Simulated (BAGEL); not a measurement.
# CH2FN (SMILES [H]/N=C/F): FCI/STO-3G (density fitting with cc-pvqz-jkfit)

What is the energy change on altering one bond length of CH2FN at FCI/STO-3G (density fitting with cc-pvqz-jkfit)? 

The calculation is run with BAGEL 1.2.2.

1 further run of the same task is left out (set aside as unsound or not needed).

## (1) The structure to begin with

CH2FN: 5 atoms, total charge 0, spin state singlet. SMILES: `[H]/N=C/F`. Geometry: relaxed at PBE0-D4/def2-TZVP.

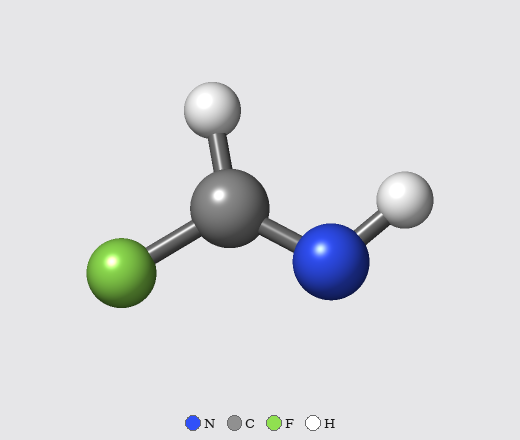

The structure, seen from a chosen angle (nitrogen blue, carbon grey, fluorine green, hydrogen white).

## (2) A single-point energy at FCI/STO-3G (density fitting with cc-pvqz-jkfit)

fci.json reads:

```json
{ "bagel": [

{
  "title": "molecule",
  "basis": "sto-3g",
  "df_basis": "cc-pvqz-jkfit",
  "angstrom": true,
  "geometry": [
    { "atom": "N", "xyz": [   -0.719900,   -0.454400,   -0.439800 ] },
    { "atom": "C", "xyz": [    0.296500,   -0.034500,    0.137300 ] },
    { "atom": "F", "xyz": [    1.242400,   -0.884800,    0.520800 ] },
    { "atom": "H", "xyz": [   -1.343900,    0.314100,   -0.667300 ] },
    { "atom": "H", "xyz": [    0.574800,    0.986000,    0.407600 ] }
  ]
},
{
  "title": "hf"
},
{
  "title": "fci",
  "nstate": 1,
  "ncore": 3
}

]}
```

Run with:

```
$ BAGEL_NUM_THREADS=1 BAGEL fci.json > fci.out
```

The log of the run:

```text
* using 1 threads per process

  ===============================================================
  ===============================================================

  *** Geometry ***

  { "atom" : "N", "xyz" : [     -1.360414,     -0.858692,     -0.831102 ] },
  { "atom" : "C", "xyz" : [      0.560304,     -0.065196,      0.259459 ] },
  { "atom" : "F", "xyz" : [      2.347796,     -1.672030,      0.984169 ] },
  { "atom" : "H", "xyz" : [     -2.539603,      0.593563,     -1.261014 ] },
  { "atom" : "H", "xyz" : [      1.086215,      1.863270,      0.770252 ] },

  Number of auxiliary basis functions:      420

  Since a DF basis is specified, we compute 2- and 3-index integrals:
    o Being stored without compression. Storage requirement is 0.001 GB

  Number of basis functions:       17
  Number of electrons      :       24

    * METHOD: MOLECULE                             0.07

  *** RHF ***

  === Nuclear Repulsion ===
    68.5575689908

      * DIIS with orbital gradients will be used.

  === RHF iteration (sto-3g) ===
      0       -190.17500747          0.03670911           0.00
      1       -190.26249194          0.01770472           0.00
      2       -190.28489338          0.00256276           0.00
      3       -190.28604352          0.00100143           0.00
      4       -190.28626979          0.00027403           0.00
      5       -190.28628903          0.00003247           0.00
      6       -190.28628926          0.00000977           0.00
      7       -190.28628928          0.00000149           0.00
      8       -190.28628928          0.00000045           0.00
      9       -190.28628928          0.00000015           0.00
     10       -190.28628928          0.00000002           0.00
     11       -190.28628928          0.00000001           0.00
    * SCF iteration converged.

    * Permanent dipole moment:
           (    0.027398,    -0.955028,    -0.104004) a.u.

    * METHOD: HF                                   0.06

  ---------------------------
        FCI calculation
  ---------------------------

  Performs exactly the same way as Knowles & Handy 1984 CPL

  o alpha-beta strings
      length:          4004
  o size of the space
      determinant space:  4008004
      spin-adapted space: 1002001

  o single displacement lists (alpha)
      length:        108108
  o single displacement lists (beta)
      length:        108108

     guess   0:   closed 111111111.....       open ..............

  === FCI iteration ===

      0  0      -190.28628928     2.83e-04      6.98
      1  0      -190.42944123     1.26e-04      6.96
      2  0      -190.44898964     6.06e-05      7.10
      3  0      -190.45296009     2.51e-05      7.44
      4  0      -190.45356165     1.12e-05      7.63
      5  0      -190.45367496     4.62e-06      7.82
      6  0      -190.45369315     2.22e-06      6.98
      7  0      -190.45369711     9.46e-07      6.86
      8  0      -190.45369791     4.59e-07      6.99
      9  0      -190.45369808     2.28e-07      6.95
     10  0      -190.45369813     1.10e-07      7.04
     11  0      -190.45369814     5.09e-08      7.04
     12  0      -190.45369814     2.30e-08      7.13
     13  0      -190.45369814     9.58e-09      7.08
     14  0      -190.45369814     4.17e-09      7.12
     15  0      -190.45369814     1.75e-09      7.09
     16  0      -190.45369814     8.13e-10      7.12
     17  0      -190.45369814     3.88e-10      7.16
     18  0      -190.45369814     1.80e-10      7.33
     19  0 *    -190.45369814     8.25e-11      6.45

     * ci vector, state   0, <S^2> = -0.0000
       222222222.....    -0.9471835978
       22222222.2....     0.1627018070
       22222a22b2....    -0.0525034058
       22222b22a2....    -0.0525034058

    * METHOD: FCI                                144.64

  ===============================================================
```

It took 2.4 min on 1 thread of AMD EPYC 9R45 (Zen 5), shared host; peak memory 7.6 GiB.

## (3) The distorted shape

calc.json reads:

```json
{ "bagel": [

{
  "title": "molecule",
  "basis": "sto-3g",
  "df_basis": "cc-pvqz-jkfit",
  "angstrom": true,
  "geometry": [
    { "atom": "N", "xyz": [   -1.939596,   -0.958287,   -1.132329 ] },
    { "atom": "C", "xyz": [    0.296500,   -0.034500,    0.137300 ] },
    { "atom": "F", "xyz": [    1.242400,   -0.884800,    0.520800 ] },
    { "atom": "H", "xyz": [   -2.563596,   -0.189787,   -1.359829 ] },
    { "atom": "H", "xyz": [    0.574800,    0.986000,    0.407600 ] }
  ]
},
{ "title": "hf" },
{ "title": "fci", "nstate": 1, "ncore": 3 }

]}
```

Run with:

```
$ BAGEL_NUM_THREADS=1 BAGEL calc.json > calc.out
```

The log of the run:

```text
* using 1 threads per process

  ===============================================================
  ===============================================================

  *** Geometry ***

  { "atom" : "N", "xyz" : [     -3.665305,     -1.810900,     -2.139792 ] },
  { "atom" : "C", "xyz" : [      0.560304,     -0.065196,      0.259459 ] },
  { "atom" : "F", "xyz" : [      2.347796,     -1.672030,      0.984169 ] },
  { "atom" : "H", "xyz" : [     -4.844494,     -0.358645,     -2.569704 ] },
  { "atom" : "H", "xyz" : [      1.086215,      1.863270,      0.770252 ] },

  Number of auxiliary basis functions:      420

  Since a DF basis is specified, we compute 2- and 3-index integrals:
    o Being stored without compression. Storage requirement is 0.001 GB

  Number of basis functions:       17
  Number of electrons      :       24

    * METHOD: MOLECULE                             0.07

  *** RHF ***

  === Nuclear Repulsion ===
    51.1667725106

      * DIIS with orbital gradients will be used.

  === RHF iteration (sto-3g) ===
      0       -189.17855943          0.08761547           0.00
      1       -188.05787662          0.07597974           0.00
      2       -188.80303981          0.08320893           0.00
[... 29 lines of this table left out ...]
     32       -190.01253369          0.00000000           0.00
    * SCF iteration converged.

    * Permanent dipole moment:
           (   -0.184590,    -0.745496,    -0.187641) a.u.

    * METHOD: HF                                   0.12

  ---------------------------
        FCI calculation
  ---------------------------

  Performs exactly the same way as Knowles & Handy 1984 CPL

  o alpha-beta strings
      length:          4004
  o size of the space
      determinant space:  4008004
      spin-adapted space: 1002001

  o single displacement lists (alpha)
      length:        108108
  o single displacement lists (beta)
      length:        108108

     guess   0:   closed 1111111.1.....       open .......1..1...

  === FCI iteration ===

      0  0      -190.04280861     2.15e-04      6.97
      1  0      -190.13375807     1.09e-04      6.79
      2  0      -190.15208543     5.06e-05      6.74
[... 22 lines of this table left out ...]
     19  0      -190.24540434     3.02e-07      7.35

    ** throwing out 1 trial vectors **
     20  0      -190.24540445     1.52e-07      7.48

    ** throwing out 1 trial vectors **
     21  0      -190.24540447     8.32e-08      7.56
    ** throwing out 1 trial vectors **
     22  0      -190.24540461     3.54e-08      7.85
    ** throwing out 1 trial vectors **
     23  0      -190.24540447     2.12e-08      7.74
    ** throwing out 1 trial vectors **
     24  0      -190.24540448     1.22e-08      7.70
    ** throwing out 1 trial vectors **
     25  0      -190.24540449     6.38e-09      7.66
    ** throwing out 1 trial vectors **
     26  0      -190.24540449     3.38e-09      7.75
    ** throwing out 1 trial vectors **
     27  0      -190.24540448     1.92e-09      7.75
    ** throwing out 1 trial vectors **
     28  0      -190.24540449     1.20e-09      7.67
    ** throwing out 1 trial vectors **
     29  0      -190.24540449     7.76e-10      7.52
    ** throwing out 1 trial vectors **
     30  0      -190.24540449     4.21e-10      7.75
    ** throwing out 1 trial vectors **
     31  0      -190.24540449     2.06e-10      7.52
    ** throwing out 1 trial vectors **
     32  0      -190.24540449     1.07e-10      8.99
    ** throwing out 1 trial vectors **
     33  0 *    -190.24540449     5.82e-11      6.62

     * ci vector, state   0, <S^2> = 0.0000
       2222222abba...     0.5337736481
       2222222baab...     0.5337736481
       2222222bbaa...    -0.2747712361
       2222222aabb...    -0.2747712361
       2222222baba...     0.2590024119
       2222222abab...     0.2590024119
       2222222b2a....     0.1618472356
       2222222a2b....     0.1618472356
       222222ba2ba...    -0.0596260139
       222222ab2ab...    -0.0596260139
       22222b2a2ba...     0.0537203145
       22222a2b2ab...     0.0537203145

    * METHOD: FCI                                255.80

  ===============================================================
```

It took 4.3 min on 1 thread of AMD EPYC 9R45 (Zen 5), shared host; peak memory 7.7 GiB.

## (4) Results

Level: FCI/STO-3G (density fitting with cc-pvqz-jkfit), 3 core orbitals frozen.

| quantity | value |
| --- | --- |
| first shape: total energy | -190.45370 Eh |
| distorted shape: total energy | -190.24540 Eh |
| energy change with the N1–C2 bond stretched from 1.242 to 2.732 Å | 5.668 eV |

With the N1–C2 bond stretched from 1.242 to 2.732 Å the energy rises by 5.67 eV (547 kJ/mol). The first shape isn't relaxed at this level, so the change isn't measured from a minimum. The minimal basis adds a large error of its own.
